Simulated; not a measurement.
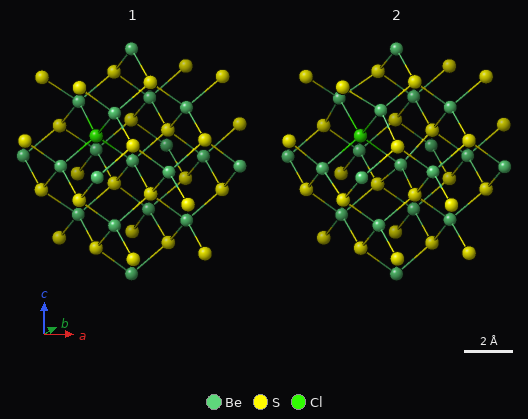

Two geometries of a defect cell of composition Be32S31Cl (cell charge −1), drawn at one scale. One is the start of a relaxation, the other its converged end. Style: ball-and-stick. Shown: the atoms within 5.8 Å of the atom that moves most (axes of the cell of the calculation (origin shifted)), slightly off an axis.

These are results of DFT, PBEsol, PAW, plane waves, not measurements. Set-up: plane-wave cutoff 420 eV; k-point mesh 1 × 1 × 1; mesh shifted by (0.25, 0.25, 0.25); no spin polarisation; atoms relaxed in a fixed cell; force threshold 0.03 eV/Å; at most 80 steps.

**Which geometry has the lower energy?**

Structure 2 is the relaxed one. A Be atom moves most: 0.28 Å roughly along [1 1 −1]. By element the largest moves are Be 0.28 Å, S 0.06 Å, Cl 0.02 Å. The lattice vectors keep their values. Near-neighbour distances that change, for instance: Be–Cl 2.063 → 2.344 Å, Be–Cl 2.106 → 2.379 Å, Be–Cl 2.071 → 2.225 Å, Be–S 2.143 → 2.033 Å. Bond angles that change, for instance: Be–S–Be 110.9° → 100.8°, S–Be–Cl 111.3° → 101.6°, S–Be–Cl 110.1° → 101.5°. Over 5 geometry steps the energy falls by 1.161 eV per cell of the calculation. The largest force component goes from 1.2 to 0.026 eV/Å. Cost: 3.1 s on 1 × NVIDIA GB200 with 8 threads of Arm Neoverse-V2, peak memory 1.7 GiB.

Limits of the set-up: the cell is charged, on a uniform background, and energies carry no finite-size correction.
